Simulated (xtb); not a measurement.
Geometry relaxation of C2H3Cl5CoN (charge −2) (part 1 of 4)

System: C2H3Cl5CoN, charge −2.
Method: GFN2-xTB (xtb 6.7.1).

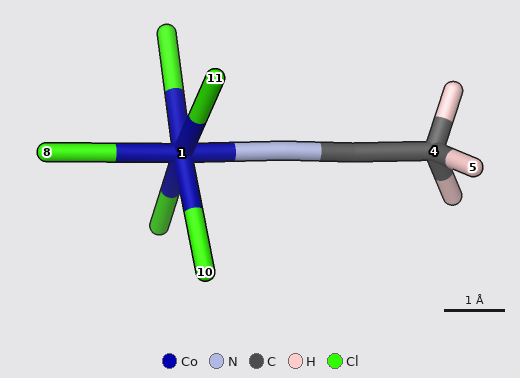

**Figure 1.** The starting structure (stick view, seen at a tilt; atoms are numbered from 1 in the order of the input). Sticks mark near contacts. Bond lengths as drawn: Cl–Co 2.22 to 2.35 Å, Co–N 1.77 Å, C–C 1.38 Å, C–H 1.10 to 1.13 Å and C–N 1.19 Å.

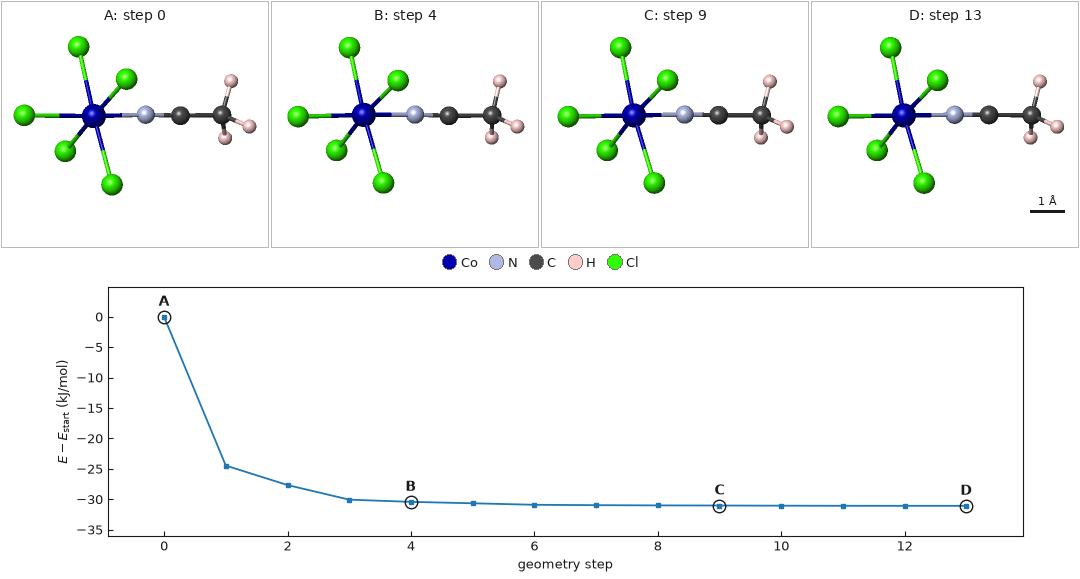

**Figure 2.** Frames of the relaxation (ball-and-stick view, seen at a tilt) above the curves, on which the letters mark them (steps are counted from 0).

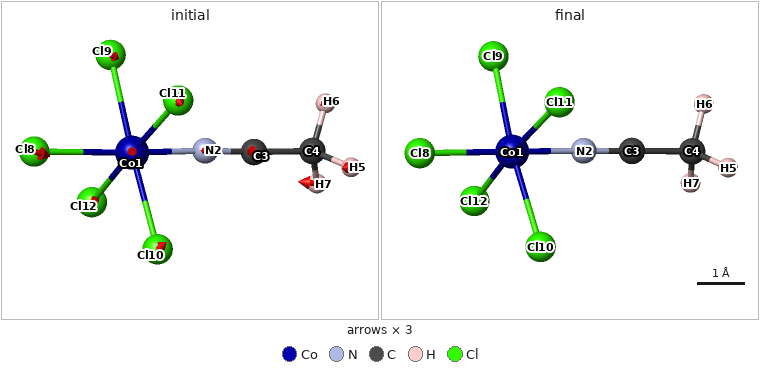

**Figure 3.** Before (left) and after (right) the relaxation, at one scale (ball-and-stick view, seen at a tilt). The red arrows give the displacements, magnified 3 times. The largest moves after the best rigid fit, 0.14 Å, are those of H7 and Cl8. Largest moves by element: H 0.14 Å, Cl 0.14 Å, C 0.08 Å, Co 0.06 Å, N 0.03 Å. Among the contacts that change: Co1–Cl8 2.315 → 2.208 Å, Co1–Cl11 2.221 → 2.286 Å, Co1–Cl9 2.350 → 2.286 Å, C3–C4 1.376 → 1.440 Å. Among the angles that change: H5–C4–H7 101.3° → 109.4°, C3–C4–H5 115.1° → 109.5°, Cl10–Co1–Cl11 95.1° → 89.8°. After 13 geometry steps the energy has fallen by 31.1 kJ/mol. (Atoms are counted from 1 in the order of the input.)

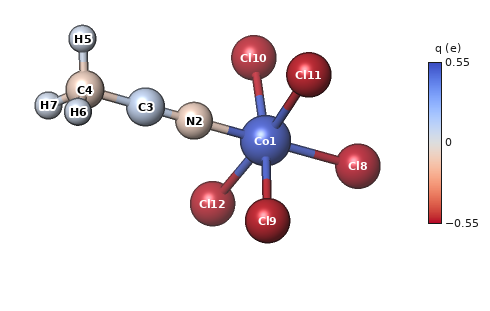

**Figure 4.** Mulliken charges, as the colour of each atom (ball-and-stick view, seen at a tilt; atoms are numbered from 1 in the order of the input). By element: Co +0.51, N −0.09, C −0.08 to +0.10, H +0.06 and Cl −0.53 to −0.52 e.

The input that produced these results follows, with the program's output.

## Input (mol.coord)
```
$coord
     -0.088779333335      0.070430092665     -3.336481548378  co
      0.006632938697      0.032257624947      0.000037794522  n
     -0.008617151128     -0.075891401165      2.246298547081  c
     -0.009410836101      0.001587369945      4.845503447937  c
     -1.408280599855      1.281404387847      5.687640998115  h
      1.833998101211      0.597871551309      5.601129336130  h
     -0.535132643972     -1.855333109158      5.766366988467  h
      0.004195191997      0.017839014616     -7.709647951464  cl
      4.350206230672      0.025851453385     -3.243507023046  cl
     -4.363037471058     -0.114876451116     -3.108561680487  cl
      0.119279512986      4.255247492910     -3.096391844244  cl
     -0.080162182207     -4.307762981913     -3.175193423641  cl
$end
```

## File .CHRG
```
-2
```

## File .UHF
```
0
```

## File xtb.inp
```
$opt
   engine=rf
$end
```

Command:
```bash
xtb mol.coord --input xtb.inp --gfn 2 --opt tight | tee run.log
```

## Output
```
* xtb version 6.7.1
   ID    Z sym.   atoms
    1   27 co     1
    2    7 n      2
    3    6 c      3, 4
    4    1 h      5-7
    5   17 cl     8-12

           -------------------------------------------------
          |                Calculation Setup                |
           -------------------------------------------------

          program call               : xtb mol.coord --input xtb.inp --gfn 2 --opt tight
          coordinate file            : mol.coord
          omp threads                :                     1

           -------------------------------------------------
          |                 G F N 2 - x T B                 |
           -------------------------------------------------

      * Hamiltonian:
        H0-scaling (s, p, d)           1.850000    2.230000    2.230000
        zeta-weighting                 0.500000
      * Dispersion:
        s8                             2.700000
        a1                             0.520000
        a2                             5.000000
        s9                             5.000000
      * Repulsion:
        kExp                           1.500000    1.000000
        rExp                           1.000000
      * Coulomb:
        alpha                          2.000000
        third order                    shell-resolved
        anisotropic                    true
        a3                             3.000000
        a5                             4.000000
        cn-shift                       1.200000
        cn-exp                         4.000000
        max-rad                        5.000000

          ...................................................
          :                      SETUP                      :
          :.................................................:
          :  # basis functions                  75          :
          :  # atomic orbitals                  69          :
          :  # shells                           27          :
          :  # electrons                        62          :
          :  max. iterations                   250          :
          :  Hamiltonian                  GFN2-xTB          :
          :  restarted?                      false          :
          :  GBSA solvation                  false          :
          :  PC potential                    false          :
          :  electronic temp.          300.0000000     K    :
          :  accuracy                    1.0000000          :
          :  -> integral cutoff          0.2500000E+02      :
          :  -> integral neglect         0.1000000E-07      :
          :  -> SCF convergence          0.1000000E-05 Eh   :
          :  -> wf. convergence          0.1000000E-03 e    :
          :  Broyden damping             0.4000000          :
          :  net charge                         -2          :
          :  unpaired electrons                  0          :
          ...................................................

 iter      E             dE          RMSdq      gap      omega  full diag
   1    -35.5612338 -0.355612E+02  0.828E+00    0.47       0.0  T
   2    -35.8040699 -0.242836E+00  0.366E+00    1.08       1.0  T
   3    -35.7907950  0.132749E-01  0.338E+00    1.17       1.0  T
   4    -35.8238885 -0.330935E-01  0.179E+00    1.13       1.0  T
   5    -35.8299223 -0.603376E-02  0.634E-01    1.14       1.0  T
   6    -35.8312070 -0.128474E-02  0.420E-01    1.14       1.0  T
   7    -35.8315867 -0.379669E-03  0.123E-01    1.13       1.0  T
   8    -35.8315840  0.268718E-05  0.680E-02    1.13       1.0  T
   9    -35.8316087 -0.247612E-04  0.373E-02    1.13       1.0  T
  10    -35.8316172 -0.845661E-05  0.233E-02    1.13       1.2  T
  11    -35.8316191 -0.193392E-05  0.179E-02    1.13       1.6  T
  12    -35.8316214 -0.229014E-05  0.495E-03    1.13       5.8  T
  13    -35.8316215 -0.802196E-07  0.186E-03    1.13      15.6  T
  14    -35.8316215 -0.110395E-07  0.566E-04    1.13      51.0  T
  15    -35.8316215 -0.661885E-09  0.341E-04    1.13      84.6  T

   *** convergence criteria satisfied after 15 iterations ***

         #    Occupation            Energy/Eh            Energy/eV
      -------------------------------------------------------------
         1        2.0000           -0.7703989             -20.9636
       ...           ...                  ...                  ...
        25        2.0000           -0.1231833              -3.3520
        26        2.0000           -0.1207629              -3.2861
        27        2.0000           -0.1172667              -3.1910
        28        2.0000           -0.1170330              -3.1846
        29        2.0000           -0.1019282              -2.7736
        30        2.0000           -0.1012899              -2.7562
        31        2.0000           -0.0987233              -2.6864 (HOMO)
        32                         -0.0571741              -1.5558 (LUMO)
        33                         -0.0372605              -1.0139
        34                         -0.0193738              -0.5272
        35                         -0.0171735              -0.4673
        36                          0.2708841               7.3711
       ...                                ...                  ...
        69                          1.5195909              41.3502
      -------------------------------------------------------------
                  HL-Gap            0.0415493 Eh            1.1306 eV
             Fermi-level           -0.0779029 Eh           -2.1198 eV

 SCC (total)                   0 d,  0 h,  0 min,  0.044 sec
 SCC setup                      ...        0 min,  0.000 sec (  0.386%)
 Dispersion                     ...        0 min,  0.000 sec (  0.289%)
 classical contributions        ...        0 min,  0.000 sec (  0.066%)
 integral evaluation            ...        0 min,  0.007 sec ( 15.406%)
 iterations                     ...        0 min,  0.026 sec ( 58.351%)
 molecular gradient             ...        0 min,  0.011 sec ( 24.803%)
 printout                       ...        0 min,  0.000 sec (  0.646%)

         :::::::::::::::::::::::::::::::::::::::::::::::::::::
         ::                     SUMMARY                     ::
         :::::::::::::::::::::::::::::::::::::::::::::::::::::
         :: total energy             -35.668154295710 Eh    ::
         :: gradient norm              0.151442080379 Eh/a0 ::
         :: HOMO-LUMO gap              1.130613119665 eV    ::
         ::.................................................::
         :: SCC energy               -35.831556659771 Eh    ::
         :: -> isotropic ES            0.411084569983 Eh    ::
         :: -> anisotropic ES         -0.040039525445 Eh    ::
         :: -> anisotropic XC         -0.018689549951 Eh    ::
         :: -> dispersion             -0.017957530942 Eh    ::
         :: repulsion energy           0.163402364060 Eh    ::
         :: add. restraining           0.000000000000 Eh    ::
         :: total charge              -1.999999999935 e     ::
         :::::::::::::::::::::::::::::::::::::::::::::::::::::

      -----------------------------------------------------------
     |                   =====================                   |
     |                        A N C O P T                        |
     |                   =====================                   |
     |               Approximate Normal Coordinate               |
     |                Rational Function Optimizer                |
      -----------------------------------------------------------
      -----------------------------------------------------------
     |                   =====================                   |
     |                        A N C O P T                        |
     |                   =====================                   |
     |               Approximate Normal Coordinate               |
     |                Rational Function Optimizer                |
      -----------------------------------------------------------

          ...................................................
          :                      SETUP                      :
          :.................................................:
          :   optimization level             tight          :
          :   max. optcycles                   200          :
          :   ANC micro-cycles                  20          :
          :   degrees of freedom                30          :
          :.................................................:
          :   RF solver                   davidson          :
          :   write xtbopt.log                true          :
          :   linear?                        false          :
          :   energy convergence         0.1000000E-05 Eh   :
          :   grad. convergence          0.8000000E-03 Eh/α :
          :   maxmium RF displ.          1.0000000          :
          :   Hlow (freq-cutoff)         0.1000000E-01      :
          :   Hmax (freq-cutoff)         5.0000000          :
          :   S6 in model hess.         20.0000000          :
          ...................................................

generating ANC from exact Hessian ...
Using Lindh-Hessian (1995)
 Shifting diagonal of input Hessian by    1.4361209223303622E-002
 Lowest  eigenvalues of input Hessian
    0.010000    0.010858    0.013444    0.013492    0.000000    0.000000
    0.014226    0.000000    0.000000    0.000000    0.000000    0.014958
    0.015068    0.015584    0.015866    0.016443    0.017864    0.021931
 Highest eigenvalues
    0.612588    0.663213    1.063482    1.110749    1.309989    2.667618

........................................................................
.............................. CYCLE    1 ..............................
........................................................................

 iter      E             dE          RMSdq      gap      omega  full diag
   1    -35.8316215 -0.358316E+02  0.245E-04    1.13       0.0  T
   2    -35.8316215  0.410260E-09  0.275E-04    1.13     105.1  T
   3    -35.8316215 -0.755676E-09  0.127E-04    1.13     227.7  T
     SCC iter.                  ...        0 min,  0.006 sec
     gradient                   ...        0 min,  0.012 sec
 * total energy  :   -35.6681543 Eh     change       -0.4187299E-09 Eh
   gradient norm :     0.1513961 Eh/α   predicted     0.0000000E+00 (-100.00%)
   displ. norm   :     0.3202168 α      lambda       -0.1606389E-01
   maximum displ.:     0.1696011 α      in ANC's #13, #2, #3, ...

........................................................................
.............................. CYCLE    2 ..............................
........................................................................

 iter      E             dE          RMSdq      gap      omega  full diag
   1    -35.8588936 -0.358589E+02  0.342E-01    1.18       0.0  T
   2    -35.8590647 -0.171117E-03  0.236E-01    1.18       1.0  T
   3    -35.8590575  0.716424E-05  0.129E-01    1.18       1.0  T
   4    -35.8590420  0.155473E-04  0.851E-02    1.18       1.0  T
   5    -35.8590968 -0.548313E-04  0.404E-02    1.18       1.0  T
   6    -35.8591025 -0.563134E-05  0.314E-02    1.18       1.0  T
   7    -35.8591064 -0.390475E-05  0.228E-02    1.18       1.3  T
   8    -35.8591100 -0.365933E-05  0.763E-03    1.18       3.8  T
   9    -35.8591102 -0.218353E-06  0.464E-03    1.18       6.2  T
  10    -35.8591103 -0.883888E-07  0.229E-03    1.18      12.6  T
  11    -35.8591103 -0.149215E-07  0.143E-03    1.18      20.2  T
  12    -35.8591103 -0.632942E-08  0.263E-04    1.18     109.9  T
  13    -35.8591103 -0.107924E-09  0.130E-04    1.18     222.1  T
     SCC iter.                  ...        0 min,  0.022 sec
     gradient                   ...        0 min,  0.014 sec
 * total energy  :   -35.6774686 Eh     change       -0.9314272E-02 Eh
   gradient norm :     0.0388818 Eh/α   predicted    -0.8855529E-02 (  -4.93%)
   displ. norm   :     0.3192361 α      lambda       -0.4113537E-02
   maximum displ.:     0.1594571 α      in ANC's #10, #12, #13, ...

........................................................................
.............................. CYCLE    3 ..............................
........................................................................
```

Time and hardware: the xtb run behind this (12 atoms in its input) took 0.65 s on one thread of Intel Xeon at 2.7 GHz. The host was shared with other jobs.
